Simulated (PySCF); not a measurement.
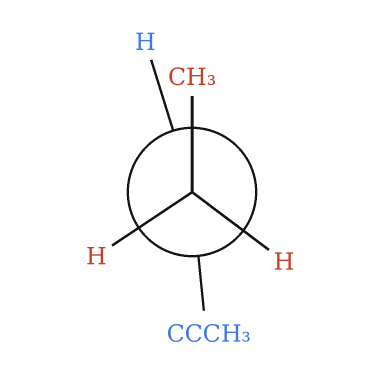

A Newman projection along the C–B bond, carbon in front; angles are drawn as computed, but eclipsed bonds slightly apart. The geometry was computed by an optimisation with PBE0-D3(BJ)/def2-SVP. No frequency run is at hand to confirm it as a minimum.

Question: Which molecule is it?

Answer: C5H9B, CC#CBCC

Question: What is the torsion angle from the front CH3 to the back CCCH3? The sign is positive where the front bond must turn clockwise to cover the back bond.

Answer: 174°, antiperiplanar (anti).

Cost: the PBE0-D3(BJ)/def2-SVP geometry optimisation behind this (15 atoms in its input) took 22 s (wall time) on one thread (processor not recorded).
